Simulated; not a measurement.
# MP2/6-31G(d) (spherical functions) run of C3H6O (SMILES OC1CC1)

Aim: the electronic atomisation energy of C3H6O at MP2/6-31G* (spherical functions), from 4 runs. 

Program for the calculation: unnamed code.

45 further runs of the same task are left out: 45 set aside as unsound or not needed. Runs told in other sessions of the task aren't counted.

## Step 1: The structure to begin with

C3H6O has 10 atoms, charge 0, and is taken as a singlet. As SMILES, `OC1CC1`. Geometry: relaxed at PBE0-D4/def2-TZVP. This is one conformer, not always the lowest.

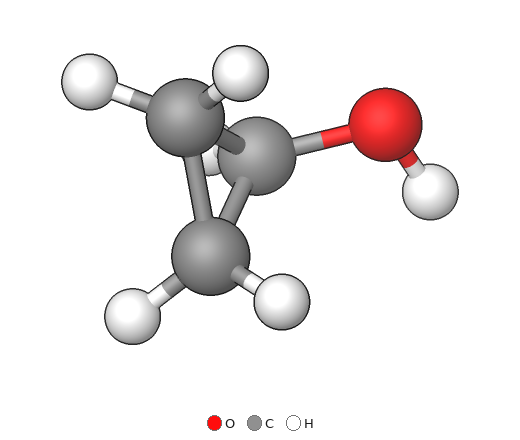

The structure, seen from a chosen angle (oxygen red, carbon grey, hydrogen white).

## Step 2: The energy at MP2/6-31G(d) (spherical functions)

molecule.yaml

```yaml
crystal:
  periodic: [false, false, false]
  atoms:
    - symbol: O
      position_ang: [-0.629730, 1.024550, -1.228680]
    - symbol: C
      position_ang: [-0.551460, 0.357980, -0.008220]
    - symbol: C
      position_ang: [0.184610, -0.941840, 0.071850]
    - symbol: C
      position_ang: [0.787530, 0.320620, 0.629880]
    - symbol: H
      position_ang: [-1.263000, 0.560590, -1.782990]
    - symbol: H
      position_ang: [-1.414620, 0.488780, 0.641340]
    - symbol: H
      position_ang: [-0.170770, -1.699780, 0.759090]
    - symbol: H
      position_ang: [0.608360, -1.318730, -0.850920]
    - symbol: H
      position_ang: [0.854450, 0.438620, 1.703810]
    - symbol: H
      position_ang: [1.594630, 0.769200, 0.064850]
basis:
  gaussian:
    orbitals: 6-31G_st_-spherical.json
correlation:
  method: mp2
  frozen_orbitals: {C: 1, H: 0, O: 1}
accuracy: high
```

The basis set 6-31G* is read from a file made from the Basis Set Exchange's data (not shown).

On the command line:

```bash
$ dft run molecule.yaml --threads 1 --pin off --max-ram 3480MiB --events-out events.jsonl --progress --plain --runs-dir runs
```

Standard output:

```text
Warning: RAYON_NUM_THREADS=1 ignored (pool sized by the plan → 1); use --threads N
Functional definition: HF
  name "HF"
  exchange = exact_x
  correlation = 0
1692 factors; integrals over basis functions are off by at most 2.9e-9 eV
mean field evaluation 1: about -5219.5825 eV, gradient 3.2e1 eV
mean field evaluation 2: about -5219.5849 eV, gradient 3.2e1 eV
mean field evaluation 4: about -5221.9881 eV, gradient 3.3e0 eV
mean field evaluation 8: about -5222.0175 eV, gradient 7.9e-5 eV
mean field -5222.01745896 eV, -191.9056020061 hartree, gradient 1.5e-8 eV, S^2 0.000000; 0 other end points of the search recorded, 0 dependent functions left out
4 core orbitals not correlated: weight in the atoms' cores, before any rotation towards them, 1.000 or more for the frozen orbitals, at most 0.000 for the correlated occupied ones
reference -5222.01745896 eV, -191.9056020061 hartree; 12, 12 occupied and 52, 52 virtual orbitals, 1692 factors
second order -15.25914994 eV of doubles, -0.00000000 eV of singles
Total energy: -5237.27660890 eV, -192.4663654235 hartree
```

Wall time 1.6 s (1 thread of Arm Neoverse V2, shared host); peak memory 0.15 GiB.

## Step 3: The C atom, same level

job.yaml

```yaml
basis:
  gaussian: {orbitals: 6-31G_st_-spherical.json}
crystal:
  periodic: [false, false, false]
  atoms:
    - {symbol: C, position_ang: [0.000000, 0.000000, 0.000000]}
total_charge: 0
magnetization: {spin_polarized: true, initial_magnetization: 2}
correlation: {method: mp2, frozen_orbitals: {C: 1}}
accuracy: high
```

The basis set 6-31G* is read from a file made from the Basis Set Exchange's data (not shown).

Run the same way, it converges to -37.73144 Eh (log not shown).

## Step 4: The H atom: a single-point energy at UHF/6-31G(d) (spherical functions)

in.yaml

```yaml
crystal:
  periodic: [false, false, false]
  atoms:
    - {symbol: H, position_ang: [0.000000, 0.000000, 0.000000]}
basis:
  gaussian:
    orbitals: "6-31G*"
magnetization:
  spin_polarized: true
  initial_magnetization: 1
hamiltonian:
  xc: hf
accuracy: high
```

On the command line:

```bash
$ dft run in.yaml --threads 1 --pin off --max-ram 3480MiB --events-out events.jsonl --progress --plain --runs-dir runs
```

Standard output:

```text
Warning: RAYON_NUM_THREADS=1 ignored (pool sized by the plan → 1); use --threads N
Functional definition: HF
  name "HF"
  exchange = exact_x
  correlation = 0
3 factors; integrals over basis functions are off by at most 5.4e-10 eV
mean field evaluation 1: about -13.5385 eV, gradient 1.4e0 eV
mean field evaluation 2: about -13.5385 eV, gradient 1.4e0 eV
mean field evaluation 4: about -13.5577 eV, gradient 3.5e-5 eV
mean field evaluation 8: about -13.5576 eV, gradient 2.4e-12 eV
mean field -13.55760813 eV, -0.4982329092 hartree, gradient 4.4e-8 eV, S^2 0.750000; 0 other end points of the search recorded, 0 dependent functions left out
reference -13.55760813 eV, -0.4982329092 hartree; 1, 0 occupied and 1, 2 virtual orbitals, 3 factors
Total energy: -13.55760813 eV, -0.4982329092 hartree
```

It took 0.04 s on 1 thread of Arm Neoverse V2, shared host.

## Step 5: The O atom

run.yaml

```yaml
crystal:
  periodic: [false, false, false]
  atoms:
    - {symbol: O, position_ang: [0.000000, 0.000000, 0.000000]}
basis:
  gaussian:
    orbitals: 6-31G_st_-spherical.json
magnetization:
  spin_polarized: true
  initial_magnetization: 2
correlation:
  method: mp2
  frozen_orbitals: {O: 1}
accuracy: high
```

The basis set 6-31G* is read from a file made from the Basis Set Exchange's data (not shown).

On the command line:

```bash
$ dft run run.yaml --threads 1 --pin off --max-ram 3480MiB --events-out events.jsonl --progress --plain --runs-dir runs
```

Standard output:

```text
Warning: RAYON_NUM_THREADS=1 ignored (pool sized by the plan → 1); use --threads N
Functional definition: HF
  name "HF"
  exchange = exact_x
  correlation = 0
96 factors; integrals over basis functions are off by at most 1.3e-9 eV
mean field evaluation 1: about -2034.7378 eV, gradient 6.8e0 eV
mean field evaluation 2: about -2034.7385 eV, gradient 6.8e0 eV
mean field evaluation 4: about -2034.9512 eV, gradient 5.8e-1 eV
mean field evaluation 8: about -2034.9540 eV, gradient 4.8e-6 eV
mean field evaluation 16: about -2034.9540 eV, gradient 7.9e-8 eV
mean field -2034.95402066 eV, -74.7831809179 hartree, gradient 8.0e-8 eV, S^2 2.005533; 3 other end points of the search recorded, 0 dependent functions left out
1 core orbitals not correlated: weight in the atoms' cores, before any rotation towards them, 1.000 or more for the frozen orbitals, at most 0.000 for the correlated occupied ones
reference -2034.95402066 eV, -74.7831809179 hartree; 4, 2 occupied and 9, 11 virtual orbitals, 96 factors
second order -2.58450107 eV of doubles, -0.00000000 eV of singles
Total energy: -2037.53852173 eV, -74.8781595803 hartree
```

Run time: 0.06 s. Hardware: 1 thread of Arm Neoverse V2, shared host.

## Step 6: Outcome

At MP2/6-31G* (spherical functions), 4 core orbitals frozen:

```
                                             quantity          value
                               molecule: total energy  -192.46637 Eh
molecule: correlation energy (4 core orbitals frozen)     -560.8 mEh
                                 C atom: total energy   -37.73144 Eh
   C atom: correlation energy (1 core orbital frozen)      -50.9 mEh
            C atom: ⟨S²⟩ of the reference determinant          2.005
                                 H atom: total energy    -0.49823 Eh
                                         H atom: ⟨S²⟩          0.750
                                 O atom: total energy   -74.87816 Eh
   O atom: correlation energy (1 core orbital frozen)      -95.0 mEh
            O atom: ⟨S²⟩ of the reference determinant          2.006
                        electronic atomisation energy      38.218 eV
```

What this shows: Taking the molecule apart into free atoms costs 38.22 eV (3687 kJ/mol), before zero-point energy and without spin-orbit coupling.
